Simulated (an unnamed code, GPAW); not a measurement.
# CN/Mo(110) in an electric field, part 2 of 3

Wanted: the out-of-plane polarisability of CN/Mo(110).

GPAW 26.7.0 and the unnamed code; unnamed-code plane waves; slab in vacuum with a dipole correction, relaxation; PAW set soft_1 (the session's first sound run).

So far: The starting structure; Relaxing the atoms.

## 2. Relaxing the atoms (continued)

The electrostatic potential energy of an electron (with the applied field's), less the Fermi level, planar mean oscillates, so the rows of the table below give means over windows of 2.27 Å about each position, cut where the curve ends. Its maxima inside the range that stand out by 2 % of the span (Å: eV): 9.1: -2.16, 11.4: -2.18, 13.6: -2.76, 16.9: 1.62, 21.3: 7.12. Its minima: 7.9: -22.5, 10.2: -23.1, 12.5: -23.0, 14.6: -22.7, 17.3: 0.0280.

Electrostatic potential energy of an electron (with the applied field's), less the Fermi level, planar mean against z; means over each step:

```tsv
z (Å)	electrostatic potential energy of an electron (with the applied field's), less the Fermi level, planar mean (eV)
1.14	4.81
3.41	4.63
5.68	3.92
7.95	-11.9
10.22	-12.4
12.49	-12.5
14.76	-12.7
17.03	0.642
19.30	7.00
21.57	7.12
23.84	7.11
```

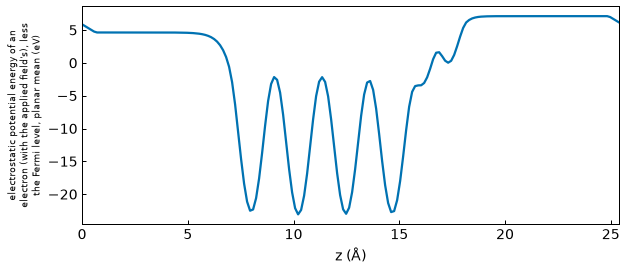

Electrostatic potential energy of an electron (with the applied field's), less the Fermi level, planar mean against z.

The valence density, planar mean oscillates, so the rows of the table below give means over windows of 2.27 Å about each position, cut where the curve ends. Its maxima inside the range that stand out by 2 % of the span (Å: e/Å³): 7.9: 1.62, 10.2: 1.62, 12.5: 1.61, 14.6: 1.61, 17.2: 0.315. Its minima: 9.1: 0.325, 11.4: 0.315, 13.6: 0.346, 16.3: 0.256.

Table of valence density, planar mean by z; means over each step:

```tsv
z (Å)	valence density, planar mean (e/Å³)
3.41	1.0e-4
5.68	0.0211
7.95	0.853
10.22	0.883
12.49	0.886
14.76	0.887
17.03	0.258
19.30	0.00896
21.57	2.3e-6
```

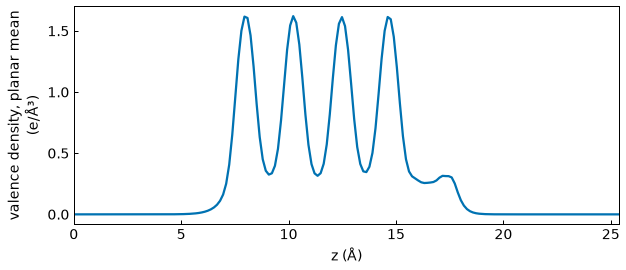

Valence density, planar mean against z.

The relaxation lowered the energy of the cell by 0.205 eV.

## 3. The slab's potential

The work function is the vacuum plateau of the electrostatic potential less the Fermi level; a dipole layer lets the two faces have plateaus of their own.

This step: GPAW, PAW setups; slab in vacuum (GPAW 26.7.0).

Contents of run.py:

```python
import json
import numpy as np
from ase import Atoms
from gpaw import GPAW, PW

slab = Atoms(
    ['Mo', 'Mo', 'Mo', 'Mo', 'Mo', 'Mo', 'Mo', 'Mo', 'Mo', 'Mo', 'Mo', 'Mo', 'Mo', 'Mo', 'Mo', 'Mo', 'C', 'C', 'N', 'N'],
    positions=[
        [0.00000, 0.00000, 8.00000],
        [2.22739, 0.00000, 10.22739],
        [-0.00000, -0.00000, 12.42608],
        [2.22739, 0.00000, 14.72172],
        [2.22739, 1.57500, 8.00000],
        [4.45477, 1.57500, 10.22739],
        [2.22739, 1.57500, 12.52235],
        [4.45477, 1.57500, 14.61052],
        [2.22739, -1.57500, 8.00000],
        [4.45477, -1.57500, 10.22739],
        [2.22739, -1.57500, 12.52235],
        [4.45477, -1.57500, 14.61052],
        [4.45477, 0.00000, 8.00000],
        [6.68216, 0.00000, 10.22739],
        [4.45477, 0.00000, 12.42608],
        [6.68216, 0.00000, 14.72172],
        [-0.00000, -0.00000, 16.18684],
        [4.45477, 0.00000, 16.18684],
        [0.00000, -0.00000, 17.38189],
        [4.45477, 0.00000, 17.38189]],
    cell=[[4.45477, -3.15, 0.0], [4.45477, 3.15, 0.0], [0.0, 0.0, 25.53828]],
    pbc=[True, True, False])

slab.calc = GPAW(mode=PW(500), xc='PBE', kpts={'size': (6, 6, 1), 'gamma': True},
                 occupations={'name': 'fermi-dirac', 'width': 0.1}, nbands='160%',
                 convergence={'density': 1e-05}, maxiter=200,
                 poissonsolver={'dipolelayer': 'xy'},
                 symmetry={'tolerance': 1e-3}, txt='slab.txt')
result = {}
energy = slab.get_potential_energy()
fermi = slab.calc.get_fermi_level()
v = slab.calc.get_electrostatic_potential().mean((0, 1)) - fermi
n = slab.calc.get_pseudo_density().mean((0, 1))
L = slab.cell[2, 2]
z = np.arange(len(v)) * L / len(v)
low, high = slab.positions[:, 2].min(), slab.positions[:, 2].max()
below, above = np.interp([low - 5.8, high + 5.8], z, v)
slopes = [np.interp(x, z, np.gradient(v, z)) for x in (low - 5.8, high + 5.8)]
eps = np.array([[slab.calc.get_eigenvalues(k, s) for k in range(len(slab.calc.get_ibz_k_points()))]
                for s in range(slab.calc.get_number_of_spins())]) - fermi
top, bottom = eps[eps < 0].max(), eps[eps > 0].min()
dipole = slab.get_dipole_moment()[2]
print(f'energy {energy:.4f} eV, Fermi level {fermi:.4f} eV, dipole {dipole:.5f} e A')
print(f'potential 5.8 A off the faces, from the Fermi level: lower {below:.4f} eV, upper {above:.4f} eV')
print(f'slope of the potential there: lower {slopes[0]:.5f}, upper {slopes[1]:.5f} eV/A')
print(f'nearest levels on the mesh: {top:.4f} and {bottom:.4f} eV')
print('magnetic moment', round(slab.get_magnetic_moment(), 3))
result.update(energy=energy, fermi=fermi, dipole=dipole, below=below, above=above, slopes=slopes, edges=[top, bottom],
              z=z.tolist(), v=v.tolist(), n=n.tolist(), positions=slab.positions.tolist(),
              forces=slab.get_forces(apply_constraint=False).tolist(), moments=slab.get_magnetic_moments().tolist())
json.dump(result, open('result.json', 'w'))
```

On the command line:

```console
> OMP_NUM_THREADS=1 OPENBLAS_NUM_THREADS=1 python run.py
```

Numbers of over 12 decimals in the logs are rounded to 6 here.

The log of the run:

```text
energy -203.3394 eV, Fermi level 1.5293 eV, dipole -0.37887 e A
potential 5.8 A off the faces, from the Fermi level: lower 4.6233 eV, upper 7.0724 eV
slope of the potential there: lower 0.00028, upper 0.00034 eV/A
nearest levels on the mesh: -0.0009 and 0.0078 eV
magnetic moment 0.0
```

Numbers from this step:

* dipole along the normal: -0.3789 e·Å
* levels nearest the Fermi level on the mesh: -8.93e-4, 0.007754 eV from the Fermi level
* upper work function: 7.072 eV
* lower work function: 4.623 eV

The electrostatic potential energy of an electron (without an applied field's), less the Fermi level, planar mean oscillates, so the rows of the table below give means over windows of 2.27 Å about each position, cut where the curve ends. Its maxima inside the range that stand out by 2 % of the span (Å: eV): 9.1: -2.11, 11.4: -2.12, 13.5: -2.64, 15.8: -3.22, 16.8: 2.05, 25.1: 7.07. Its minima: 8.0: -28.0, 10.2: -28.6, 12.5: -28.4, 14.7: -28.2, 16.2: -4.90, 17.4: -2.72.

Table of electrostatic potential energy of an electron (without an applied field's), less the Fermi level, planar mean by z; means over each step:

```tsv
z (Å)	electrostatic potential energy of an electron (without an applied field's), less the Fermi level, planar mean (eV)
1.14	4.73
3.41	4.62
5.68	3.92
7.95	-12.8
10.22	-13.4
12.49	-13.4
14.76	-13.6
17.03	-0.0337
19.30	6.95
21.57	7.07
23.84	7.07
```

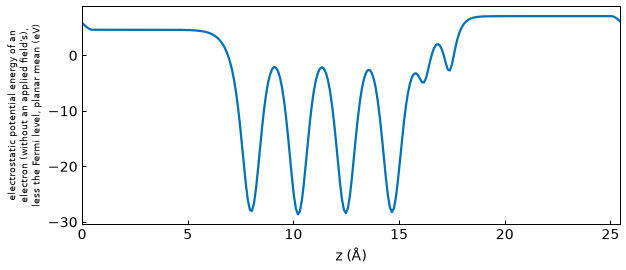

Electrostatic potential energy of an electron (without an applied field's), less the Fermi level, planar mean against z.

The pseudo valence density, planar mean oscillates, so the rows of the table below give means over windows of 2.27 Å about each position, cut where the curve ends. Its maxima inside the range that stand out by 2 % of the span (Å: e/Å³): 7.9: 1.98, 10.2: 1.99, 12.5: 1.97, 14.8: 1.90, 17.2: 0.314. Its minima: 9.1: 0.322, 11.4: 0.312, 13.6: 0.340, 16.3: 0.255.

The pseudo valence density, planar mean by z; means over each step:

```tsv
z (Å)	pseudo valence density, planar mean (e/Å³)
3.41	1.0e-4
5.68	0.0211
7.95	0.853
10.22	0.883
12.49	0.886
14.76	0.887
17.03	0.258
19.30	0.00912
21.57	2.8e-6
```

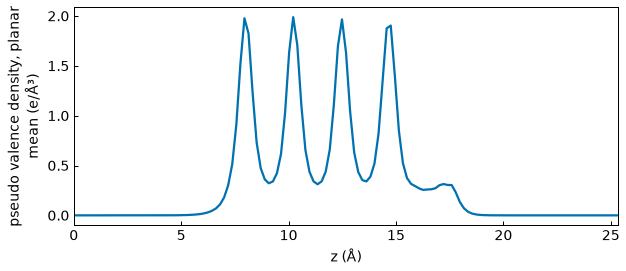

Pseudo valence density, planar mean against z.

Force by atom:

```tsv
atom	x (eV/Å)	y (eV/Å)	z (eV/Å)	size
Mo1	0.000	0.000	0.467	0.467
Mo2	0.000	0.000	-0.642	0.642
Mo3	0.000	0.000	0.011	0.011
Mo4	0.000	0.000	0.012	0.012
Mo5	0.000	0.000	0.568	0.568
Mo6	0.000	0.000	-0.366	0.366
Mo7	0.000	0.000	-0.006	0.006
Mo8	0.000	0.000	-0.040	0.040
Mo9	0.000	0.000	0.568	0.568
Mo10	0.000	0.000	-0.366	0.366
Mo11	0.000	0.000	-0.006	0.006
Mo12	0.000	0.000	-0.040	0.040
Mo13	0.000	0.000	0.467	0.467
Mo14	0.000	0.000	-0.642	0.642
Mo15	0.000	0.000	0.011	0.011
Mo16	0.000	0.000	0.012	0.012
C17	0.000	0.000	-0.269	0.269
C18	0.000	0.000	-0.269	0.269
N19	0.000	0.000	0.323	0.323
N20	0.000	0.000	0.323	0.323
```

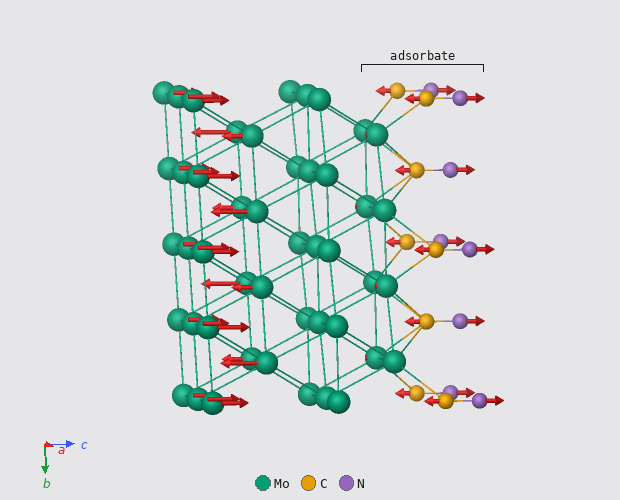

Force as arrows, the longest 0.642 eV/Å. 1×2×1 cells are drawn. Some periodic images of atoms are drawn too.

The potential is flat to 3.4e-4 eV/Å where it is read, so the vacuum is wide enough. The geometry is the other program's minimum; here the largest force on a free atom is 0.32 eV/Å.

## 4. In a field

A uniform field along the normal polarises the slab; the atoms stay fixed, so this is the electronic response alone.

run.py: that of step 3 with these lines changed.

```diff
@@ -4,2 +4,3 @@
 from gpaw import GPAW, PW
+from gpaw.external import ConstantElectricField
 
@@ -35,2 +36,3 @@
                  poissonsolver={'dipolelayer': 'xy'},
+                 external=ConstantElectricField(-0.2, [0, 0, 1]),
                  symmetry={'tolerance': 1e-3}, txt='slab.txt')
```

The log of the run:

```text
energy -203.4513 eV, Fermi level 1.6405 eV, dipole -0.73917 e A
potential 5.8 A off the faces, from the Fermi level: lower 3.2669 eV, upper 8.0309 eV
slope of the potential there: lower 0.00033, upper 0.00030 eV/A
nearest levels on the mesh: -0.0435 and 0.0053 eV
magnetic moment 0.0
```

This step gave:

- dipole along the normal: -0.7392 e·Å
- levels nearest the Fermi level on the mesh: -0.04348, 0.005286 eV from the Fermi level
- potential below the slab, the applied field's own ramp left out: 3.267 eV from the Fermi level
- potential above the slab, the applied field's own ramp left out: 8.031 eV from the Fermi level

The electrostatic potential energy of an electron (without an applied field's), less the Fermi level, planar mean oscillates, so the rows of the table below give means over windows of 1 Å about each position, cut where the curve ends. Its maxima inside the range that stand out by 2 % of the span (Å: eV): 9.1: -2.85, 11.4: -2.41, 13.6: -2.48, 15.8: -2.61, 16.8: 2.83, 25.0: 8.03. Its minima: 8.0: -28.9, 10.2: -29.1, 12.5: -28.5, 14.7: -27.8, 16.2: -4.23, 17.4: -1.85.

The electrostatic potential energy of an electron (without an applied field's), less the Fermi level, planar mean by z; means over each step:

```tsv
z (Å)	electrostatic potential energy of an electron (without an applied field's), less the Fermi level, planar mean (eV)
0	4.17
1	3.27
2	3.27
3	3.27
4	3.26
5	3.21
6	2.61
7	-3.76
8	-23.3
9	-5.83
10	-21.5
11	-8.65
12	-15.7
13	-14.2
14	-10.5
15	-18.5
16	-3.05
17	0.823
18	5.25
19	7.95
20	8.03
21	8.03
22	8.03
23	8.03
24	8.03
25	7.76
```

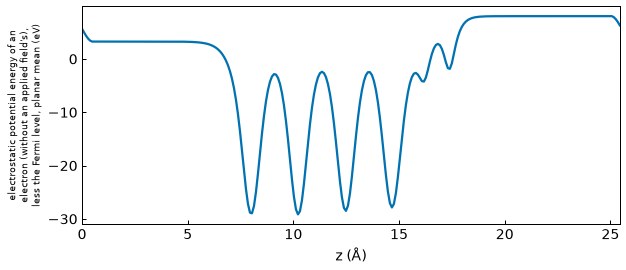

Electrostatic potential energy of an electron (without an applied field's), less the Fermi level, planar mean, plotted against z.

Force by atom:

```tsv
atom	x (eV/Å)	y (eV/Å)	z (eV/Å)	size
Mo1	0.000	0.000	0.475	0.475
Mo2	0.000	0.000	-0.652	0.652
Mo3	0.000	0.000	0.017	0.017
Mo4	0.000	0.000	0.002	0.002
Mo5	0.000	0.000	0.576	0.576
Mo6	0.000	0.000	-0.377	0.377
Mo7	0.000	0.000	-0.009	0.009
Mo8	0.000	0.000	-0.049	0.049
Mo9	0.000	0.000	0.576	0.576
Mo10	0.000	0.000	-0.377	0.377
Mo11	0.000	0.000	-0.009	0.009
Mo12	0.000	0.000	-0.049	0.049
Mo13	0.000	0.000	0.475	0.475
Mo14	0.000	0.000	-0.652	0.652
Mo15	0.000	0.000	0.017	0.017
Mo16	0.000	0.000	0.002	0.002
C17	0.000	0.000	-0.252	0.252
C18	0.000	0.000	-0.252	0.252
N19	0.000	0.000	0.330	0.330
N20	0.000	0.000	0.330	0.330
```

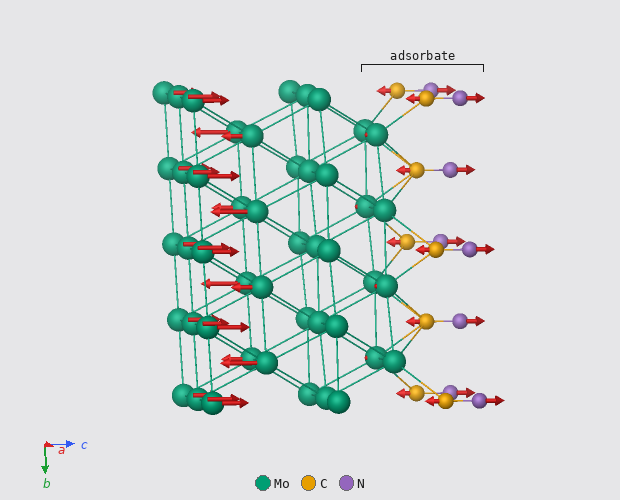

Force as arrows, the longest 0.652 eV/Å. 1×2×1 cells are drawn. Some periodic images of atoms are drawn too.

The dipole is now -0.739 e Å, against -0.38 in the run without a field.

## 5. In a field

run.py: that of step 4 with these lines changed.

```diff
@@ -36,3 +36,3 @@
                  poissonsolver={'dipolelayer': 'xy'},
-                 external=ConstantElectricField(-0.2, [0, 0, 1]),
+                 external=ConstantElectricField(-0.1, [0, 0, 1]),
                  symmetry={'tolerance': 1e-3}, txt='slab.txt')
```

The log of the run:

```text
energy -203.3864 eV, Fermi level 1.5852 eV, dipole -0.55977 e A
potential 5.8 A off the faces, from the Fermi level: lower 3.9441 eV, upper 7.5515 eV
slope of the potential there: lower 0.00030, upper 0.00034 eV/A
nearest levels on the mesh: -0.0423 and 0.0064 eV
magnetic moment 0.0
```

This step gave:

```yaml
dipole_along_the_normal: -0.5598 e·Å
levels_nearest_the_fermi_level_on_the_mesh: -0.04228, 0.006434 eV from the Fermi level
potential_below_the_slab_the_applied_field_s_own_ramp_left_out: 3.944 eV from the Fermi level
potential_above_the_slab_the_applied_field_s_own_ramp_left_out: 7.551 eV from the Fermi level
```

The electrostatic potential energy of an electron (without an applied field's), less the Fermi level, planar mean oscillates, so the rows of the table below give means over windows of 2.5 Å about each position, cut where the curve ends. Its maxima inside the range that stand out by 2 % of the span (Å: eV): 9.1: -2.48, 11.4: -2.26, 13.5: -2.56, 15.8: -2.92, 16.8: 2.44, 25.0: 7.55. Its minima: 8.0: -28.5, 10.2: -28.9, 12.5: -28.5, 14.7: -28.0, 16.2: -4.56, 17.4: -2.28.

Table of electrostatic potential energy of an electron (without an applied field's), less the Fermi level, planar mean by z; means over each step:

```tsv
z (Å)	electrostatic potential energy of an electron (without an applied field's), less the Fermi level, planar mean (eV)
0.0	4.22
2.5	3.94
5.0	3.78
7.5	-11.1
10.0	-12.8
12.5	-12.5
15.0	-12.6
17.5	2.61
20.0	7.54
22.5	7.55
25.0	7.44
```

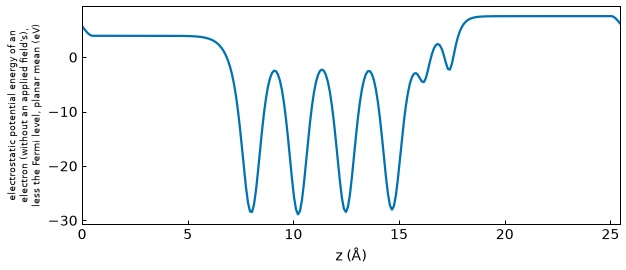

Electrostatic potential energy of an electron (without an applied field's), less the Fermi level, planar mean against z.

Force by atom:

```tsv
atom	x (eV/Å)	y (eV/Å)	z (eV/Å)	size
Mo1	0.000	0.000	0.471	0.471
Mo2	0.000	0.000	-0.648	0.648
Mo3	0.000	0.000	0.013	0.013
Mo4	0.000	0.000	0.007	0.007
Mo5	0.000	0.000	0.572	0.572
Mo6	0.000	0.000	-0.372	0.372
Mo7	0.000	0.000	-0.008	0.008
Mo8	0.000	0.000	-0.046	0.046
Mo9	0.000	0.000	0.572	0.572
Mo10	0.000	0.000	-0.372	0.372
Mo11	0.000	0.000	-0.008	0.008
Mo12	0.000	0.000	-0.046	0.046
Mo13	0.000	0.000	0.471	0.471
Mo14	0.000	0.000	-0.648	0.648
Mo15	0.000	0.000	0.013	0.013
Mo16	0.000	0.000	0.007	0.007
C17	0.000	0.000	-0.259	0.259
C18	0.000	0.000	-0.259	0.259
N19	0.000	0.000	0.324	0.324
N20	0.000	0.000	0.324	0.324
```

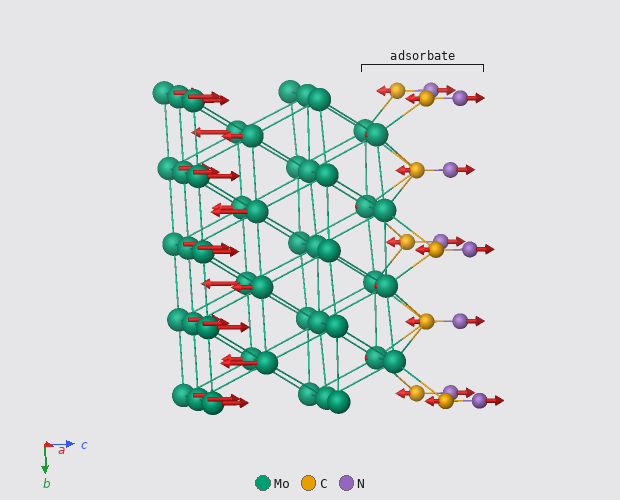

Force as arrows, the longest 0.648 eV/Å. 1×2×1 cells are drawn. Some periodic images of atoms are drawn too.

The dipole is now -0.560 e Å, against -0.38 in the run without a field.

## 6. In a field

run.py: that of step 5 with these lines changed.

```diff
@@ -36,3 +36,3 @@
                  poissonsolver={'dipolelayer': 'xy'},
-                 external=ConstantElectricField(-0.1, [0, 0, 1]),
+                 external=ConstantElectricField(-0.05, [0, 0, 1]),
                  symmetry={'tolerance': 1e-3}, txt='slab.txt')
```

The log of the run:

```text
energy -203.3607 eV, Fermi level 1.5574 eV, dipole -0.46993 e A
potential 5.8 A off the faces, from the Fermi level: lower 4.2834 eV, upper 7.3116 eV
slope of the potential there: lower 0.00030, upper 0.00034 eV/A
nearest levels on the mesh: -0.0416 and 0.0041 eV
magnetic moment 0.0
```

## 7. In a field

run.py: that of step 6 with these lines changed.

```diff
@@ -36,3 +36,3 @@
                  poissonsolver={'dipolelayer': 'xy'},
-                 external=ConstantElectricField(-0.05, [0, 0, 1]),
+                 external=ConstantElectricField(0.05, [0, 0, 1]),
                  symmetry={'tolerance': 1e-3}, txt='slab.txt')
```

The log of the run:

```text
energy -203.3227 eV, Fermi level 1.5011 eV, dipole -0.29022 e A
potential 5.8 A off the faces, from the Fermi level: lower 4.9637 eV, upper 6.8333 eV
slope of the potential there: lower 0.00026, upper 0.00034 eV/A
nearest levels on the mesh: -0.0058 and 0.0085 eV
magnetic moment 0.0
```

The electrostatic potential energy of an electron (without an applied field's), less the Fermi level, planar mean oscillates, so the rows of the table below give means over windows of 2.27 Å about each position, cut where the curve ends. Its maxima inside the range that stand out by 2 % of the span (Å: eV): 9.1: -1.92, 11.4: -2.05, 13.5: -2.67, 15.8: -3.37, 16.8: 1.85. Its minima: 8.0: -27.8, 10.2: -28.5, 12.5: -28.4, 14.7: -28.3, 16.2: -5.06, 17.4: -2.93.

Table of electrostatic potential energy of an electron (without an applied field's), less the Fermi level, planar mean by z; means over each step:

```tsv
z (Å)	electrostatic potential energy of an electron (without an applied field's), less the Fermi level, planar mean (eV)
1.14	5.04
3.41	4.96
5.68	4.25
7.95	-12.6
10.22	-13.2
12.49	-13.4
14.76	-13.7
17.03	-0.233
19.30	6.71
21.57	6.83
23.84	6.83
```

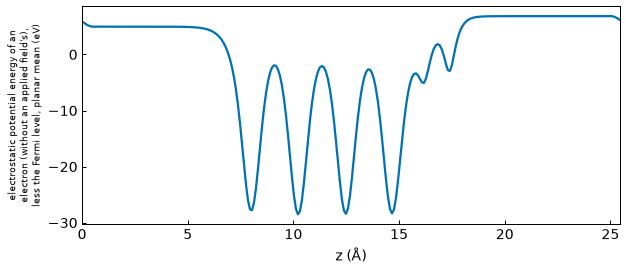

Electrostatic potential energy of an electron (without an applied field's), less the Fermi level, planar mean against z.

## 8. In a field

run.py: that of step 7 with these lines changed.

```diff
@@ -36,3 +36,3 @@
                  poissonsolver={'dipolelayer': 'xy'},
-                 external=ConstantElectricField(0.05, [0, 0, 1]),
+                 external=ConstantElectricField(0.1, [0, 0, 1]),
                  symmetry={'tolerance': 1e-3}, txt='slab.txt')
```

The log of the run:

```text
energy -203.3105 eV, Fermi level 1.4726 eV, dipole -0.20006 e A
potential 5.8 A off the faces, from the Fermi level: lower 5.3055 eV, upper 6.5939 eV
slope of the potential there: lower 0.00024, upper 0.00034 eV/A
nearest levels on the mesh: -0.0105 and 0.0090 eV
magnetic moment 0.0
```

The electrostatic potential energy of an electron (without an applied field's), less the Fermi level, planar mean oscillates, so the rows of the table below give means over windows of 2.27 Å about each position, cut where the curve ends. Its maxima inside the range that stand out by 2 % of the span (Å: eV): 9.1: -1.74, 11.4: -1.98, 13.5: -2.71, 15.8: -3.52, 16.8: 1.65. Its minima: 8.0: -27.5, 10.2: -28.4, 12.5: -28.4, 14.7: -28.4, 16.2: -5.23, 17.4: -3.15.

Table of electrostatic potential energy of an electron (without an applied field's), less the Fermi level, planar mean by z; means over each step:

```tsv
z (Å)	electrostatic potential energy of an electron (without an applied field's), less the Fermi level, planar mean (eV)
1.14	5.36
3.41	5.30
5.68	4.58
7.95	-12.3
10.22	-13.1
12.49	-13.4
14.76	-13.8
17.03	-0.433
19.30	6.47
21.57	6.59
23.84	6.59
```

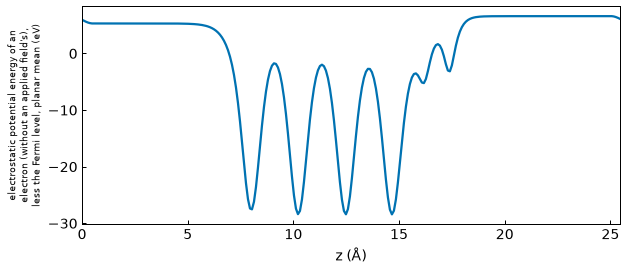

Electrostatic potential energy of an electron (without an applied field's), less the Fermi level, planar mean, plotted against z.

The dipole is now -0.200 e Å, against -0.38 in the run without a field.

[end of part 2 of 3]

[Logs are printed without paths, hosts, clocks, repeated set-up lines and the standing remarks that a program may print on its own settings, such as how far it seeks lower states.]

[Hosts, paths, dates, database ids (printed as entryN), source tags and the programs' standing remarks are cut or masked in the printed files.]
